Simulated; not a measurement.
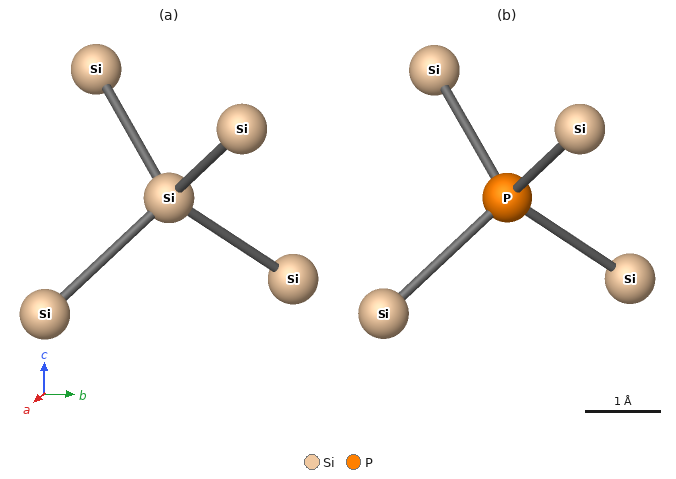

Left: perfect Si. Right: the same region with one point defect, after relaxing the atoms in a supercell of 64 sites. Style: ball-and-stick. Shown: the atoms within 3.8 Å of one point, slightly off an axis.

All numbers below come from DFT, HSE06, PAW, plane waves. (plane-wave cutoff 420 eV; k-point mesh 1 × 1 × 1; mesh shifted by (0.25, 0.25, 0.25); no spin polarisation) Fermi-Dirac smearing of 0.01 eV. A uniform background neutralises the charged cell. The axes drawn are those of the host's conventional cell.

Which defect is it?

A silicon atom is replaced by phosphorus.

The charge state of the cell is +1.

What does the relaxation do around it?

In the host the Si atom has 4 Si at 2.35 Å; the P atom ends with 4 Si at 2.34 Å. Of the host's atoms, a silicon atom moves furthest from its site, by 0.02 Å.

Limits of the set-up: the cell is charged, on a uniform background, and energies carry no finite-size correction.

The HSE06 relaxation behind this (64 atoms in its input) needed 14 s of wall time on one NVIDIA GB300 GPU, with 32 threads of Arm Neoverse V2. The machine was shared, and the program was a development build.
